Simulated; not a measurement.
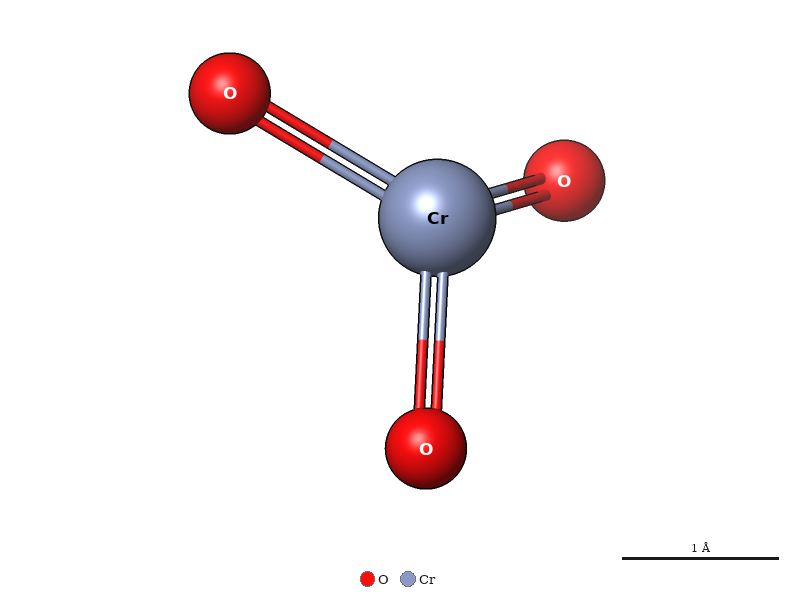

Starting geometry of the run.

The calculation was set up as follows.

```yaml
crystal:
  periodic: [false, false, false]
  atoms:
    - {symbol: O, position_ang: [-1.163670, -0.584649, 0.796522]}
    - {symbol: Cr, position_ang: [0.035761, 0.194459, 0.166947]}
    - {symbol: O, position_ang: [1.408977, -0.550385, 0.205598]}
    - {symbol: O, position_ang: [-0.281057, 0.940585, -1.169067]}
basis:
  gaussian: {orbitals: def2-SVP}
hamiltonian: {xc: {name: PBE}, dispersion: d3bj}
md: {timestep: 1 fs, n_steps: 20, ensemble: nve, temperature: 500, initial_velocities: maxwell_boltzmann, seed: 871}
```

Command:

```sh
dft run in.yaml --threads 4 --pin off --events-out ev --progress --plain --max-ram 10444MiB
```

Output (its end):

```
mean field -34542.72900155 eV, -1269.4218769043 hartree, gradient 1.9e-5 eV, S^2 0.000000; 2 other end points of the search recorded, 0 dependent functions left out
the calculation of the forces begins
reference -34542.72908850 eV, -1269.4218800997 hartree; 24, 24 occupied and 49, 49 virtual orbitals, 826 factors
md step    20: t =    20.00 fs  T =    80.7 K  F+E_penalty+E_count = -34542.79561461 eV  E_kin = 0.020875 eV  conserved = -34542.77473933 eV  (47 SCF iters, 3 dispersion substeps)
Total energy: -34542.79570156 eV, -1269.4243280845 hartree
Atom 0 at    -1.209047    -0.633033     0.867138 Å, force     1.995011     1.416353    -1.482726 eV/Å
Atom 1 at     0.030240     0.198166     0.160438 Å, force    -1.549740    -0.996815     1.097058 eV/Å
Atom 2 at     1.423088    -0.540540     0.188977 Å, force    -0.190205    -0.041426     0.009359 eV/Å
Atom 3 at    -0.231848     0.967075    -1.201909 Å, force    -0.255065    -0.378113     0.376309 eV/Å
Dipole moment:     0.117245     0.432414     0.319356 e Å
```

The calculation finished and met its thresholds.

The calculation behind this (4 atoms in its input) took 14 s (wall time) on 4 threads of Arm Neoverse V1. The host was shared, so the time is rough. The program was a development build.
